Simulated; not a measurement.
# LiAlF₄: crystal structure

LiAlF₄, orthorhombic, space group Pmmm (No. 47), a = 3.510 Å, b = 3.675 Å and c = 6.032 Å. The picture shows the structure after relaxing cell and atoms with PBEsol.

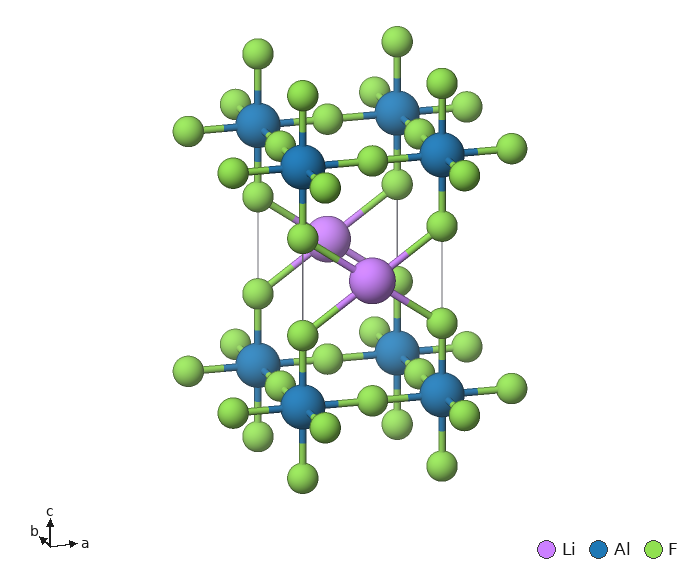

Atoms beyond the cell are drawn where they complete the neighbours of those inside.

Each Li has four F neighbours, 2.14 Å away. Around each Al lie six F, at the corners of an octahedron, 1.75–1.84 Å away. The AlF₆ octahedra share corners with one another. Taken together, the bonds run through the whole crystal in three dimensions.

The conventional cell holds 1 formula unit in 77.8 Å³, which makes a density of 2.35 g/cm³. This arrangement was built for the calculation; it isn't taken from a measured crystal.

Run time: 1.9 s on 8 threads of Arm Neoverse V1, shared host (cell relaxation, PBEsol, LiAlF4, 6 atoms, k-mesh 6×6×4, cutoff 420 eV).
